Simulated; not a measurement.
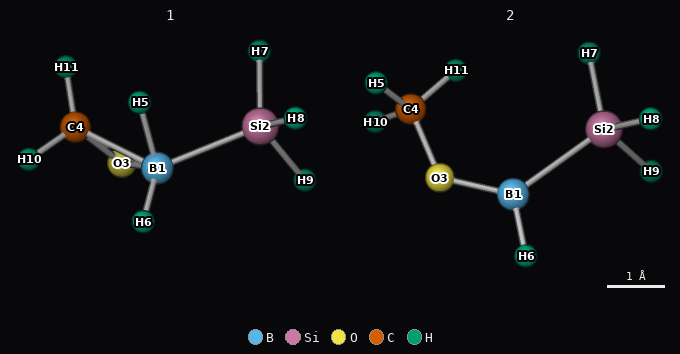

Two geometries of CH$_{7}$BOSi (started from a transition state, displaced along its imaginary mode), drawn at one scale. One is the start of a relaxation, the other its converged end. A ball-and-stick model, seen at a tilt.

Theory: RKS PBE0-D4/def2-TZVP. Set-up: force threshold 0.005 eV/Å; at most 200 steps.

**Which one is relaxed?**

Structure 2 is the relaxed one. After 43 accepted moves (49 points after the start) the energy has fallen by 171.5 kJ/mol. Largest force component: 0.95 eV/Å at the start, 0.0047 eV/Å at the end. The line search rejected the trial steps at points 3, 21, 26, 27, 32, 33 of the run, counted from 0. The atom that moves furthest after the best rigid fit is H5 (1.87 Å). By element the largest moves are H 1.87 Å, O 1.55 Å, B 0.59 Å, C 0.38 Å, Si 0.14 Å. Some distances before and after: B1–H5 1.311 → 3.136 Å, B1–C4 1.724 → 2.444 Å, C4–H5 1.637 → 1.091 Å, B1–O3 1.516 → 1.340 Å. New bonds form: C4–H5 (1.64 → 1.09 Å). Bonds break: B1–H5 (1.31 → 3.14 Å). Among the angles between lasting bonds that change: B1–O3–C4 74.8° → 125.2°, Si2–B1–O3 107.2° → 128.4°, O3–C4–H10 117.9° → 108.6°. The run took roughly 3 core-minutes on a shared host.
